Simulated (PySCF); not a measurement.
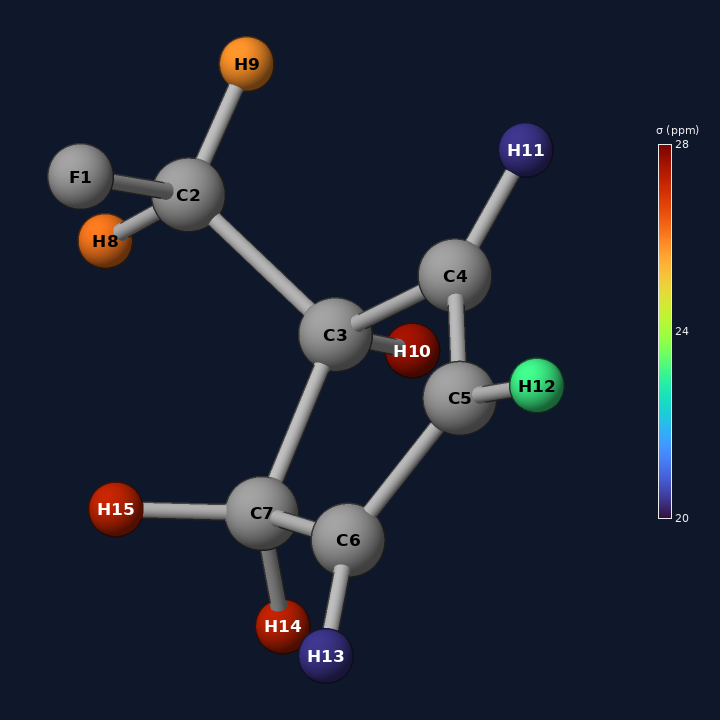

Atoms are coloured by their isotropic NMR shieldings (H only, the others grey). State: charge +1, singlet. Geometry: an end point of a reaction path computed with GFN2-xTB. Method: GIAO PBE0/pcSseg-1 NMR shielding, non-relativistic, gas phase (PySCF 2.14.0).

Give the isotropic NMR shieldings of the H atoms atom by atom.

```tsv
atom	σ (ppm)
H8	26.08
H9	25.80
H10	27.57
H11	20.40
H12	23.13
H13	20.40
H14	27.27
H15	27.21
```

The PBE0/pcSseg-1 NMR shielding run behind this (15 atoms in its input) needed 14 s of wall time on one thread of Arm Neoverse V2, with a peak memory of 0.74 GiB. The host was shared, so the time is rough.
